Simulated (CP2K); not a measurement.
# PBE0/TZV2P-MOLOPT-PBE0-GTH (core potential) run of SnCl2F2 (SMILES [F][Sn]([F])([Cl])[Cl])

What is the energy change on altering one bond length of SnCl2F2 at PBE0/TZV2P-MOLOPT-PBE0-GTH (core potential)? 

The calculation is run with CP2K 2026.2.

6 further runs of the same task are left out: 4 that didn't finish, 2 set aside as unsound or not needed.

## 1. Starting point

The species is SnCl2F2 (5 atoms), meant as a singlet with charge 0. As SMILES, `[F][Sn]([F])([Cl])[Cl]`. Geometry: relaxed at PBE0-D4/def2-TZVP.

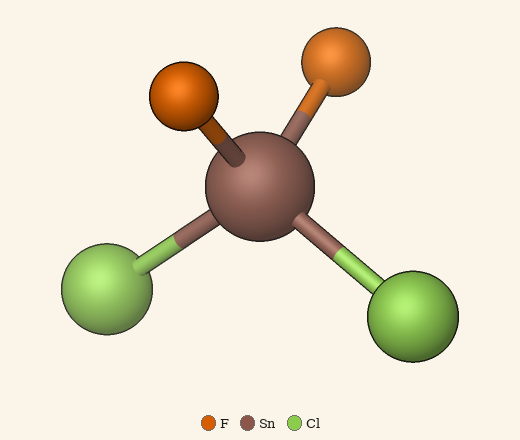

Viewed from a chosen angle; fluorine orange, tin brown, chlorine green.

## 2. A single-point energy at PBE0/TZV2P-MOLOPT-PBE0-GTH (core potential)

File mol.inp:

```
&GLOBAL
   PROJECT_NAME mol
   RUN_TYPE ENERGY
   PRINT_LEVEL MEDIUM
&END GLOBAL
&FORCE_EVAL
   METHOD QUICKSTEP
   &DFT
      BASIS_SET_FILE_NAME BASIS_MOLOPT_UZH
      BASIS_SET_FILE_NAME BASIS_ADMM_UZH
      POTENTIAL_FILE_NAME POTENTIAL_UZH
      &QS
         METHOD GPW
         EPS_DEFAULT 1.0E-10
      &END QS
      &MGRID
         CUTOFF 400
         REL_CUTOFF 50
         NGRIDS 4
      &END MGRID
      &POISSON
         PERIODIC NONE
         POISSON_SOLVER MULTIPOLE
      &END POISSON
      &SCF
         SCF_GUESS ATOMIC
         EPS_SCF 1.0E-06
         MAX_SCF 40
         &OT
            MINIMIZER DIIS
            PRECONDITIONER FULL_SINGLE_INVERSE
         &END OT
         &OUTER_SCF
            EPS_SCF 1.0E-06
            MAX_SCF 8
         &END OUTER_SCF
      &END SCF
      &XC
         &XC_FUNCTIONAL
            &PBE
               SCALE_X 0.75
               SCALE_C 1.0
            &END PBE
         &END XC_FUNCTIONAL
         ! exact exchange
         &HF
            FRACTION 0.25
            &SCREENING
               EPS_SCHWARZ 1.0E-09
            &END SCREENING
            &MEMORY
               MAX_MEMORY 1050
            &END MEMORY
         &END HF
      &END XC
      &AUXILIARY_DENSITY_MATRIX_METHOD
         ADMM_TYPE ADMMS
         EXCH_CORRECTION_FUNC PBEX
      &END AUXILIARY_DENSITY_MATRIX_METHOD
      &PRINT
         &MOMENTS
            PERIODIC F
            REFERENCE COM
            MAX_MOMENT 1
         &END MOMENTS
         &MO_CUBES
            NLUMO 3
            NHOMO -1
            WRITE_CUBE F
         &END MO_CUBES
         &HIRSHFELD OFF
         &END HIRSHFELD
      &END PRINT
   &END DFT
   ! atoms, cell and kinds
   &SUBSYS
      &CELL
         ABC 10.3 10.2 9.9
         PERIODIC NONE
      &END CELL
      &COORD
         UNIT bohr
         F     -0.2570028    -0.6018778     3.5366224
         Sn     0.0597153    -0.0691640     0.0257003
         F      2.8515967    -2.0412822    -0.9885157
         Cl    -3.4727497    -1.4985528    -1.9464179
         Cl     0.9127377     4.0717929    -0.7056237
      &END COORD
      &TOPOLOGY
         &CENTER_COORDINATES
         &END CENTER_COORDINATES
      &END TOPOLOGY
      &KIND F
         BASIS_SET ORB TZV2P-MOLOPT-PBE0-GTH-q7
         BASIS_SET AUX_FIT admm-tzp-q7
         POTENTIAL GTH-PBE0-q7
      &END KIND
      &KIND Sn
         BASIS_SET ORB TZV2P-MOLOPT-PBE0-GTH-q4
         BASIS_SET AUX_FIT admm-tzp-q4
         POTENTIAL GTH-PBE0-q4
      &END KIND
      &KIND Cl
         BASIS_SET ORB TZV2P-MOLOPT-PBE0-GTH-q7
         BASIS_SET AUX_FIT admm-tzp-q7
         POTENTIAL GTH-PBE0-q7
      &END KIND
   &END SUBSYS
&END FORCE_EVAL
```

Launch:

```console
$ OMP_NUM_THREADS=1 cp2k.psmp mol.inp > mol.out
```

Standard output:

```text
CP2K| version string:                                       CP2K version 2026.2
[...]
 GLOBAL| Method name                                                        CP2K
[...]
 GLOBAL| Run type                                                         ENERGY
[...]
 DFT| Spin restricted Kohn-Sham (RKS) calculation                            RKS
 DFT| Multiplicity                                                             1
[...]
 DFT| Charge                                                                   0
[...]
 FUNCTIONAL| PBE:
 QS| Method:                                                                 GPW
[...]
 QS| Density cutoff [a.u.]:                                                200.0
[...]
 QS| Relative density cutoff [a.u.]:                                        25.0
[...]
                             - Atoms:                                          5
[...]
                             - Spherical basis functions:                    145
[...]
 Number of electrons:                                                         32
[...]
     1 OT DIIS     0.80E-01    3.6     0.09760105       -80.2606721840 -8.03E+01
[...]
    29 OT DIIS     0.80E-01    2.5     0.00000070       -81.9701240451 -3.38E-10
  *** SCF run converged in    29 steps ***
[...]
  Overlap energy of the core charge distribution:               0.00000042105595
  Self energy of the core charge distribution:               -205.62053256023944
  Core Hamiltonian energy:                                     53.26442838603394
  Hartree energy:                                              86.55467426507029
  Exchange-correlation energy:                                -12.44767500878890
  Hartree-Fock Exchange energy:                                -3.72101954821021
  Total energy:                                               -81.97012404507839
[...]
                     Mulliken Population Analysis
 #  Atom  Element  Kind  Atomic population                           Net charge
       1     F        1          7.517043                             -0.517043
       2     Sn       2          2.300602                              1.699398
       3     F        1          7.518515                             -0.518515
       4     Cl       3          7.332170                             -0.332170
       5     Cl       3          7.331669                             -0.331669
 # Total charge                             32.000000                  0.000000
[...]
  Dipole moment [Debye]
    X= -0.9415362E+00 Y=  0.9584607E+00 Z= -0.9384615E+00  Total=      1.6388555
[...]
 HOMO - LUMO gap [eV] :    7.044492
 ENERGY| Total FORCE_EVAL ( QS ) energy [hartree]            -81.970124045078393
[...]
```

Wall time 75 s (1 thread of Arm Neoverse V1, shared host); peak memory 0.92 GiB.

## 3. The distorted shape, same level

File calc.inp:

```
&GLOBAL
  PROJECT calc
  RUN_TYPE ENERGY
  PRINT_LEVEL MEDIUM
&END GLOBAL

&FORCE_EVAL
  METHOD QS
  &DFT
    BASIS_SET_FILE_NAME BASIS_MOLOPT_UZH
    BASIS_SET_FILE_NAME BASIS_ADMM_UZH
    POTENTIAL_FILE_NAME POTENTIAL_UZH
    CHARGE 0
    MULTIPLICITY 1
    &QS
      METHOD GPW
      EPS_DEFAULT 1.0E-10
    &END QS
    &MGRID
      CUTOFF 400
      REL_CUTOFF 50
      NGRIDS 4
    &END MGRID
    &POISSON
      PERIODIC NONE
      POISSON_SOLVER MULTIPOLE
    &END POISSON
    &SCF
      SCF_GUESS ATOMIC
      EPS_SCF 1.0E-06
      MAX_SCF 40
      &OT ON
        MINIMIZER DIIS
        PRECONDITIONER FULL_SINGLE_INVERSE
      &END OT
      &OUTER_SCF
        EPS_SCF 1.0E-06
        MAX_SCF 8
      &END OUTER_SCF
    &END SCF
    &XC
      &XC_FUNCTIONAL
        &PBE
          SCALE_X 0.75
          SCALE_C 1.0
        &END PBE
      &END XC_FUNCTIONAL
      &HF
        FRACTION 0.25
        &SCREENING
          EPS_SCHWARZ 1.0E-09
          SCREEN_ON_INITIAL_P F
        &END SCREENING
        &INTERACTION_POTENTIAL
          POTENTIAL_TYPE COULOMB
        &END INTERACTION_POTENTIAL
        &MEMORY
          MAX_MEMORY 1050
        &END MEMORY
      &END HF
    &END XC
    &AUXILIARY_DENSITY_MATRIX_METHOD
      ADMM_TYPE ADMMS
      EXCH_CORRECTION_FUNC PBEX
    &END AUXILIARY_DENSITY_MATRIX_METHOD
    &PRINT
      &MOMENTS
        PERIODIC F
        REFERENCE COM
        MAX_MOMENT 1
      &END MOMENTS
      &MO_CUBES
        NLUMO 1
        NHOMO -1
        WRITE_CUBE F
      &END MO_CUBES
      &HIRSHFELD OFF
      &END HIRSHFELD
    &END PRINT
  &END DFT
  &SUBSYS
    &CELL
      ABC [angstrom] 11.8 10.6 10.7
      PERIODIC NONE
    &END CELL
    &COORD
      F      1.359407     0.286607     2.706361
      Sn     1.527007     0.568507     0.848461
      F      3.004407    -0.475093     0.311761
      Cl    -1.837700    -0.793000    -1.030000
      Cl     1.978407     2.759807     0.461461
    &END COORD
    &TOPOLOGY
      &CENTER_COORDINATES
      &END CENTER_COORDINATES
    &END TOPOLOGY
    &KIND F
      BASIS_SET ORB TZV2P-MOLOPT-PBE0-GTH-q7
      BASIS_SET AUX_FIT admm-tzp-q7
      POTENTIAL GTH-PBE0-q7
    &END KIND
    &KIND Sn
      BASIS_SET ORB TZV2P-MOLOPT-PBE0-GTH-q4
      BASIS_SET AUX_FIT admm-tzp-q4
      POTENTIAL GTH-PBE0-q4
    &END KIND
    &KIND Cl
      BASIS_SET ORB TZV2P-MOLOPT-PBE0-GTH-q7
      BASIS_SET AUX_FIT admm-tzp-q7
      POTENTIAL GTH-PBE0-q7
    &END KIND
  &END SUBSYS
&END FORCE_EVAL
```

Launch:

```console
$ OMP_NUM_THREADS=1 cp2k.psmp -i calc.inp > calc.out 2>&1
```

Standard output:

```text
CP2K| version string:                                       CP2K version 2026.2
[...]
 GLOBAL| Method name                                                        CP2K
[...]
 GLOBAL| Run type                                                         ENERGY
[...]
 DFT| Spin restricted Kohn-Sham (RKS) calculation                            RKS
 DFT| Multiplicity                                                             1
[...]
 DFT| Charge                                                                   0
[...]
 FUNCTIONAL| PBE:
 QS| Method:                                                                 GPW
[...]
 QS| Density cutoff [a.u.]:                                                200.0
[...]
 QS| Relative density cutoff [a.u.]:                                        25.0
[...]
                             - Atoms:                                          5
[...]
                             - Spherical basis functions:                    145
[...]
 Number of electrons:                                                         32
[...]
     1 OT DIIS     0.80E-01    4.6     0.11959025       -79.5601772720 -7.96E+01
[...]
    25 OT DIIS     0.80E-01    3.6     0.00000096       -81.8233583544 -8.22E-10
  *** SCF run converged in    25 steps ***
[...]
  Overlap energy of the core charge distribution:               0.00000039330744
  Self energy of the core charge distribution:               -205.62053256023944
  Core Hamiltonian energy:                                     53.05678774932235
  Hartree energy:                                              86.74519354842160
  Exchange-correlation energy:                                -12.33665834274893
  Hartree-Fock Exchange energy:                                -3.66814914241695
  Total energy:                                               -81.82335835435394
[...]
                     Mulliken Population Analysis
 #  Atom  Element  Kind  Atomic population                           Net charge
       1     F        1          7.476352                             -0.476352
       2     Sn       2          2.485387                              1.514613
       3     F        1          7.477508                             -0.477508
       4     Cl       3          7.293812                             -0.293812
       5     Cl       3          7.266941                             -0.266941
 # Total charge                             32.000000                 -0.000000
[...]
  Dipole moment [Debye]
    X=  0.2689131E+01 Y=  0.2682450E+01 Z=  0.1016760E+01  Total=      3.9320182
[...]
 HOMO - LUMO gap [eV] :    1.592297
 ENERGY| Total FORCE_EVAL ( QS ) energy [hartree]            -81.823358354353942
[...]
```

Run time: 3.7 min. Hardware: 1 thread of Arm Neoverse V1, shared host; peak memory 1.2 GiB.

## 4. Outcome

Level: PBE0/TZV2P-MOLOPT-PBE0-GTH (core potential).

```
                                                           quantity         value
                                          first shape: total energy  -81.97012 Eh
                                         first shape: dipole moment        1.64 D
                                           first shape: HOMO energy     -10.27 eV
                                           first shape: LUMO energy      -3.23 eV
                                         first shape: HOMO–LUMO gap       7.04 eV
                                      distorted shape: total energy  -81.82336 Eh
                                     distorted shape: dipole moment        3.93 D
                                       distorted shape: HOMO energy      -8.43 eV
                                       distorted shape: LUMO energy      -6.84 eV
                                     distorted shape: HOMO–LUMO gap       1.59 eV
energy change with the Sn2–Cl4 bond stretched from 2.271 to 4.087 Å      3.994 eV
```

What this shows: One bond (distorted shape) is far stretched, which a spin-restricted single reference describes badly; a broken-symmetry solution may lie lower. With the Sn2–Cl4 bond stretched from 2.271 to 4.087 Å the energy rises by 3.99 eV (385 kJ/mol). A restricted reference can't describe the breaking bond well at this length.
